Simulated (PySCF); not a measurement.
**PH2F: geometry relaxation (part 1 of 2)**

The run: geometry relaxation of PH2F (phosphinous fluoride(8ci,9ci)), SMILES FP. Method and program: HFLYP/DZVP2, RKS, C-PCM solvent benzene (PySCF 2.14.0).

The atoms were displaced at random from an optimised geometry.

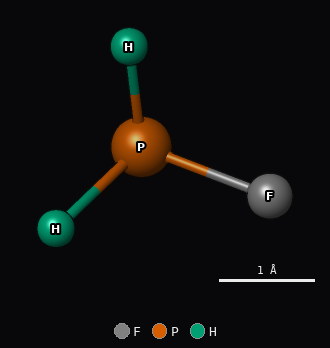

The starting structure (ball-and-stick view, seen at a tilt). Bond lengths as drawn: F–P 1.54 Å and H–P 1.24 to 1.50 Å.

## Input file (job.py)
```python
from pyscf import gto, dft, solvent
from pyscf.geomopt.geometric_solver import kernel as optimise

mol = gto.Mole()
mol.atom = '''
F        1.131438       0.559085      -0.364371
P       -0.118317      -0.337994      -0.504053
H       -1.029919       0.471894      -0.302041
H       -0.080646      -0.961699       0.861516
'''
mol.spin = 0
mol.basis = 'dzvp2'
mol.verbose = 3
mol.max_memory = 1860
mol.charge = 0
mol.build()

calc0 = dft.RKS(mol, xc='hflyp')
calc0 = calc0.PCM()
calc0.with_solvent.method = 'C-PCM'
calc0.with_solvent.eps = 2.2706  # benzene
converged, mol_eq = optimise(calc0, maxsteps=100, convergence_set='GAU_TIGHT')
print('converged:', converged)
print(mol_eq.tostring())

calc0.reset(mol_eq)
mol = mol_eq
calc0.kernel()
e_final = calc0.e_tot
print('Final energy', e_final)
```

Hardware: 1 thread of Arm Neoverse V1, 24 GiB of memory available, shared host.

Launch command:
```bash
OMP_NUM_THREADS=1 python job.py
```

## The program's output
```
#|     Arguments passed to driver run_optimizer():      |#
convergence_set           GAU_TIGHT
customengine              <pyscf.geomopt.geometric_solver.PySCFEngine object>
maxiter                   100
----------------------------------------------------------
Custom engine selected.
Bonds will be generated from interatomic distances less than 1.20 times sum of covalent radii
12 internal coordinates being used (instead of 12 Cartesians)
Internal coordinate system (atoms numbered from 1):
Distance 1-2
Distance 2-3
Distance 2-4
Angle 1-2-3
Angle 1-2-4
Angle 3-2-4
Translation-X 1-4
Translation-Y 1-4
Translation-Z 1-4
Rotation-A 1-4
Rotation-B 1-4
Rotation-C 1-4
<class 'geometric.internal.Distance'> : 3
<class 'geometric.internal.Angle'> : 3
<class 'geometric.internal.TranslationX'> : 1
<class 'geometric.internal.TranslationY'> : 1
<class 'geometric.internal.TranslationZ'> : 1
<class 'geometric.internal.RotationA'> : 1
<class 'geometric.internal.RotationB'> : 1
<class 'geometric.internal.RotationC'> : 1
> ===== Optimization Info: ====
> Job type: Energy minimization
> Maximum number of optimization cycles: 100
> Initial / maximum trust radius (Angstrom): 0.100 / 0.300
> Convergence Criteria:
> Will converge when all 5 criteria are reached:
>  |Delta-E| < 1.00e-06
>  RMS-Grad  < 1.00e-05
>  Max-Grad  < 1.50e-05
>  RMS-Disp  < 4.00e-05
>  Max-Disp  < 6.00e-05
> === End Optimization Info ===

Geometry optimization cycle 1
Cartesian coordinates (Angstrom)
 Atom        New coordinates             dX        dY        dZ
   F   1.131438   0.559085  -0.364371    0.000000  0.000000  0.000000
   P  -0.118317  -0.337994  -0.504053    0.000000  0.000000  0.000000
   H  -1.029919   0.471894  -0.302041    0.000000  0.000000  0.000000
   H  -0.080646  -0.961699   0.861516    0.000000  0.000000  0.000000

WARN: Mole.unit (angstrom) is changed to Bohr

WARN: PCM is an experimental feature. It is still in testing.
Features and APIs may be changed in the future.

converged SCF energy = -442.322578413163
--------------- PCMRKS_Scanner (+PCM) gradients ---------------
         x                y                z
0 F    -0.0249600312    -0.0252165513    -0.0041669661
1 P    -0.0568107896     0.1218431121    -0.0088499908
2 H     0.0769557050    -0.0759494209    -0.0245860176
3 H     0.0048200897    -0.0206759908     0.0375989688
----------------------------------------------
cycle 1: E = -442.322578413  dE = -442.323  norm(grad) = 0.183268
Step    0 : Gradient = 9.163e-02/1.347e-01 (rms/max) Energy = -442.3225784132
Hessian Eigenvalues: 5.00000e-02 5.00000e-02 5.00000e-02 ... 1.67863e-01 3.68493e-01 6.35879e-01

Geometry optimization cycle 2
Cartesian coordinates (Angstrom)
 Atom        New coordinates             dX        dY        dZ
   F   1.130856   0.565801  -0.349370   -0.000582  0.006716  0.015001
   P  -0.069945  -0.441474  -0.494361    0.048372 -0.103480  0.009692
   H  -1.064851   0.506960  -0.257725   -0.034932  0.035066  0.044316
   H  -0.093715  -0.900049   0.792676   -0.013069  0.061650 -0.068840

WARN: PCM is an experimental feature. It is still in testing.
Features and APIs may be changed in the future.

converged SCF energy = -442.343432860716
--------------- PCMRKS_Scanner (+PCM) gradients ---------------
         x                y                z
0 F    -0.0154406314    -0.0074390592    -0.0009372062
1 P     0.0150837731    -0.0022167128     0.0095541963
2 H     0.0017896278     0.0041406916     0.0028383997
3 H    -0.0014345278     0.0055200250    -0.0114565497
----------------------------------------------
cycle 2: E = -442.343432861  dE = -0.0208544  norm(grad) = 0.0284699
Step    1 : Displace = 8.145e-02/1.146e-01 (rms/max) Trust = 1.000e-01 (=) Grad = 1.423e-02/1.799e-02 (rms/max) E (change) = -442.3434328607 (-2.085e-02) Quality = 0.848
Hessian Eigenvalues: 5.00000e-02 5.00000e-02 5.00000e-02 ... 1.93951e-01 3.54516e-01 6.23755e-01

Geometry optimization cycle 3
Cartesian coordinates (Angstrom)
 Atom        New coordinates             dX        dY        dZ
   F   1.169115   0.558459  -0.350905    0.038258 -0.007341 -0.001535
   P  -0.076973  -0.414791  -0.495118   -0.007028  0.026683 -0.000757
   H  -1.106755   0.503790  -0.272397   -0.041904 -0.003169 -0.014671
   H  -0.082981  -0.916414   0.809691    0.010734 -0.016365  0.017014

WARN: PCM is an experimental feature. It is still in testing.
Features and APIs may be changed in the future.

converged SCF energy = -442.344117886964
--------------- PCMRKS_Scanner (+PCM) gradients ---------------
         x                y                z
0 F    -0.0012130232    -0.0038966061    -0.0014608967
1 P     0.0062970735     0.0055689555    -0.0018304431
2 H    -0.0049254973     0.0007479342    -0.0003386694
3 H    -0.0001565171    -0.0024147415     0.0036270685
----------------------------------------------
cycle 3: E = -442.344117887  dE = -0.000685026  norm(grad) = 0.0116941
Step    2 : Displace = 3.512e-02/4.406e-02 (rms/max) Trust = 1.414e-01 (+) Grad = 5.847e-03/8.603e-03 (rms/max) E (change) = -442.3441178870 (-6.850e-04) Quality = 0.628
Hessian Eigenvalues: 4.99996e-02 5.00000e-02 5.00000e-02 ... 2.95491e-01 3.53499e-01 5.51228e-01

Geometry optimization cycle 4
Cartesian coordinates (Angstrom)
 Atom        New coordinates             dX        dY        dZ
   F   1.156678   0.561691  -0.347031   -0.012437  0.003232  0.003874
   P  -0.081462  -0.425580  -0.498279   -0.004489 -0.010789 -0.003161
   H  -1.089968   0.506366  -0.269729    0.016787  0.002576  0.002667
   H  -0.082898  -0.911624   0.806406    0.000083  0.004790 -0.003285

WARN: PCM is an experimental feature. It is still in testing.
Features and APIs may be changed in the future.

converged SCF energy = -442.344320166672
--------------- PCMRKS_Scanner (+PCM) gradients ---------------
         x                y                z
0 F    -0.0023806898    -0.0020937915    -0.0000372518
1 P     0.0030794557     0.0016132559    -0.0015290296
2 H    -0.0009628460     0.0007652037     0.0002015047
3 H     0.0002650591    -0.0002785373     0.0013629849
----------------------------------------------
cycle 4: E = -442.344320167  dE = -0.00020228  norm(grad) = 0.00529485
Step    3 : Displace = 1.280e-02/1.683e-02 (rms/max) Trust = 1.414e-01 (=) Grad = 2.647e-03/3.798e-03 (rms/max) E (change) = -442.3443201667 (-2.023e-04) Quality = 1.124
Hessian Eigenvalues: 4.99973e-02 5.00000e-02 5.00000e-02 ... 2.60889e-01 3.43327e-01 5.40545e-01

Geometry optimization cycle 5
Cartesian coordinates (Angstrom)
 Atom        New coordinates             dX        dY        dZ
   F   1.157769   0.564538  -0.348925    0.001091  0.002847 -0.001894
   P  -0.082038  -0.427173  -0.495425   -0.000576 -0.001593  0.002854
   H  -1.087148   0.505134  -0.268954    0.002820 -0.001232  0.000775
   H  -0.086284  -0.911965   0.804767   -0.003386 -0.000341 -0.001639

WARN: PCM is an experimental feature. It is still in testing.
Features and APIs may be changed in the future.

converged SCF energy = -442.344339181241
--------------- PCMRKS_Scanner (+PCM) gradients ---------------
         x                y                z
0 F    -0.0006120623    -0.0003398056    -0.0003061097
1 P     0.0008573798     0.0001260852     0.0011457916
2 H    -0.0000084536     0.0000660232     0.0000386544
3 H    -0.0002360066     0.0001537001    -0.0008805904
----------------------------------------------
cycle 5: E = -442.344339181  dE = -1.90146e-05  norm(grad) = 0.00187305
Step    4 : Displace = 3.467e-03/3.806e-03 (rms/max) Trust = 2.000e-01 (+) Grad = 9.365e-04/1.437e-03 (rms/max) E (change) = -442.3443391812 (-1.901e-05) Quality = 0.847
Hessian Eigenvalues: 4.99726e-02 5.00000e-02 5.00000e-02 ... 2.72194e-01 3.34687e-01 4.60135e-01

Geometry optimization cycle 6
Cartesian coordinates (Angstrom)
 Atom        New coordinates             dX        dY        dZ
   F   1.158130   0.563806  -0.347550    0.000361 -0.000732  0.001375
   P  -0.083276  -0.427277  -0.496767   -0.001237 -0.000104 -0.001342
   H  -1.087418   0.505408  -0.269386   -0.000270  0.000274 -0.000432
   H  -0.085177  -0.911668   0.805263    0.001107  0.000297  0.000496

WARN: PCM is an experimental feature. It is still in testing.
Features and APIs may be changed in the future.

converged SCF energy = -442.344342693007
--------------- PCMRKS_Scanner (+PCM) gradients ---------------
         x                y                z
0 F    -0.0001264907    -0.0000649974     0.0000217476
1 P     0.0000128028     0.0000453394     0.0000291948
2 H     0.0000902274    -0.0000397179     0.0000098501
3 H     0.0000244446     0.0000655063    -0.0000627957
----------------------------------------------
cycle 6: E = -442.344342693  dE = -3.51177e-06  norm(grad) = 0.000205954
Step    5 : Displace = 1.372e-03/1.814e-03 (rms/max) Trust = 2.828e-01 (+) Grad = 1.030e-04/1.439e-04 (rms/max) E (change) = -442.3443426930 (-3.512e-06) Quality = 1.017
Hessian Eigenvalues: 4.98494e-02 5.00000e-02 5.00000e-02 ... 2.58080e-01 3.33343e-01 4.36279e-01

Geometry optimization cycle 7
Cartesian coordinates (Angstrom)
 Atom        New coordinates             dX        dY        dZ
   F   1.158451   0.563754  -0.347539    0.000321 -0.000051  0.000011
   P  -0.083204  -0.427243  -0.496667    0.000072  0.000034  0.000101
   H  -1.087543   0.505516  -0.269591   -0.000125  0.000108 -0.000206
   H  -0.085488  -0.912027   0.805446   -0.000310 -0.000360  0.000183

WARN: PCM is an experimental feature. It is still in testing.
Features and APIs may be changed in the future.

converged SCF energy = -442.344342780675
--------------- PCMRKS_Scanner (+PCM) gradients ---------------
         x                y                z
0 F    -0.0000208484    -0.0000014517    -0.0000108219
1 P     0.0000061845     0.0000266135    -0.0000170125
2 H     0.0000143454    -0.0000054328    -0.0000009065
3 H     0.0000013228    -0.0000135993     0.0000267232
----------------------------------------------
cycle 7: E = -442.344342781  dE = -8.76673e-08  norm(grad) = 5.22186e-05
Step    6 : Displace = 2.734e-04/3.533e-04 (rms/max) Trust = 3.000e-01 (+) Grad = 2.611e-05/3.219e-05 (rms/max) E (change) = -442.3443427807 (-8.767e-08) Quality = 1.010
Hessian Eigenvalues: 4.57801e-02 5.00000e-02 5.00000e-02 ... 2.68749e-01 3.37927e-01 3.96526e-01

Geometry optimization cycle 8
Cartesian coordinates (Angstrom)
 Atom        New coordinates             dX        dY        dZ
   F   1.158624   0.563508  -0.347307    0.000174 -0.000247  0.000232
   P  -0.083216  -0.427284  -0.496659   -0.000012 -0.000041  0.000008
   H  -1.087575   0.505530  -0.269684   -0.000032  0.000014 -0.000093
   H  -0.085664  -0.912041   0.805394   -0.000176 -0.000014 -0.000052

WARN: PCM is an experimental feature. It is still in testing.
Features and APIs may be changed in the future.

converged SCF energy = -442.344342790671
--------------- PCMRKS_Scanner (+PCM) gradients ---------------
         x                y                z
0 F     0.0000080750     0.0000041979    -0.0000043282
1 P    -0.0000068481     0.0000043958     0.0000024873
2 H    -0.0000073298    -0.0000046166     0.0000009479
3 H     0.0000071287     0.0000021626    -0.0000011081
----------------------------------------------
cycle 8: E = -442.344342791  dE = -9.99682e-09  norm(grad) = 1.75108e-05
Step    7 : Displace = 9.150e-05/1.110e-04 (rms/max) Trust = 3.000e-01 (=) Grad = 8.755e-06/1.008e-05 (rms/max) E (change) = -442.3443427907 (-9.997e-09) Quality = 1.181
Hessian Eigenvalues: 2.06818e-02 4.99999e-02 5.00000e-02 ... 2.89836e-01 3.31001e-01 4.64299e-01

Geometry optimization cycle 9
Cartesian coordinates (Angstrom)
 Atom        New coordinates             dX        dY        dZ
   F   1.158818   0.563135  -0.346938    0.000194 -0.000373  0.000369
   P  -0.083211  -0.427406  -0.496642    0.000006 -0.000122  0.000017
   H  -1.087452   0.505620  -0.269877    0.000123  0.000090 -0.000193
   H  -0.086076  -0.912176   0.805378   -0.000412 -0.000135 -0.000016

WARN: PCM is an experimental feature. It is still in testing.
Features and APIs may be changed in the future.

converged SCF energy = -442.344342801289
--------------- PCMRKS_Scanner (+PCM) gradients ---------------
         x                y                z
0 F     0.0000205106     0.0000128555    -0.0000019636
1 P    -0.0000102098    -0.0000169836     0.0000086770
2 H    -0.0000164745     0.0000023493     0.0000036736
3 H     0.0000072244     0.0000079336    -0.0000123593
----------------------------------------------
cycle 9: E = -442.344342801  dE = -1.0618e-08  norm(grad) = 4.02005e-05
Step    8 : Displace = 2.091e-05/2.448e-05 (rms/max) Trust = 3.000e-01 (=) Grad = 2.010e-05/2.429e-05 (rms/max) E (change) = -442.3443428013 (-1.062e-08) Quality = 1.643
Hessian Eigenvalues: 2.19082e-03 4.99999e-02 5.00000e-02 ... 2.88962e-01 3.55928e-01 6.72628e-01

Geometry optimization cycle 10
Cartesian coordinates (Angstrom)
 Atom        New coordinates             dX        dY        dZ
   F   1.160591   0.559500  -0.343387    0.001773 -0.003635  0.003551
   P  -0.083148  -0.428551  -0.496482    0.000063 -0.001144  0.000159
   H  -1.086140   0.506514  -0.271777    0.001312  0.000894 -0.001900
   H  -0.090107  -0.913588   0.805292   -0.004031 -0.001412 -0.000086

WARN: PCM is an experimental feature. It is still in testing.
Features and APIs may be changed in the future.

converged SCF energy = -442.344342885729
--------------- PCMRKS_Scanner (+PCM) gradients ---------------
         x                y                z
0 F     0.0000747394     0.0000532465     0.0000100143
1 P    -0.0000175450    -0.0001271705     0.0000340196
2 H    -0.0000648426     0.0000441358     0.0000194748
3 H     0.0000089380     0.0000360603    -0.0000651827
----------------------------------------------
cycle 10: E = -442.344342886  dE = -8.44395e-08  norm(grad) = 0.000195754
Step    9 : Displace = 9.814e-05/1.161e-04 (rms/max) Trust = 3.000e-01 (=) Grad = 9.788e-05/1.328e-04 (rms/max) E (change) = -442.3443428857 (-8.444e-08) Quality = 1.424
Hessian Eigenvalues: 5.45758e-04 4.99999e-02 5.00000e-02 ... 2.88535e-01 3.66817e-01 9.53304e-01

Geometry optimization cycle 11
Cartesian coordinates (Angstrom)
 Atom        New coordinates             dX        dY        dZ
   F   1.166114   0.547776  -0.331995    0.005523 -0.011724  0.011392
   P  -0.082936  -0.432130  -0.495966    0.000212 -0.003580  0.000516
   H  -1.081721   0.509375  -0.277924    0.004420  0.002860 -0.006147
   H  -0.103124  -0.918192   0.805049   -0.013017 -0.004604 -0.000243

WARN: PCM is an experimental feature. It is still in testing.
Features and APIs may be changed in the future.

converged SCF energy = -442.344343062776
--------------- PCMRKS_Scanner (+PCM) gradients ---------------
         x                y                z
0 F     0.0001780732     0.0001279906     0.0000353297
1 P    -0.0000328200    -0.0003359548     0.0000775818
2 H    -0.0001562101     0.0001259078     0.0000491190
3 H     0.0000130012     0.0000883748    -0.0001624877
```

Time and hardware: the PySCF run behind this (4 atoms in its input) took 72 s (wall time) on one thread of Arm Neoverse V1. The machine was shared with other jobs, which can slow a run.
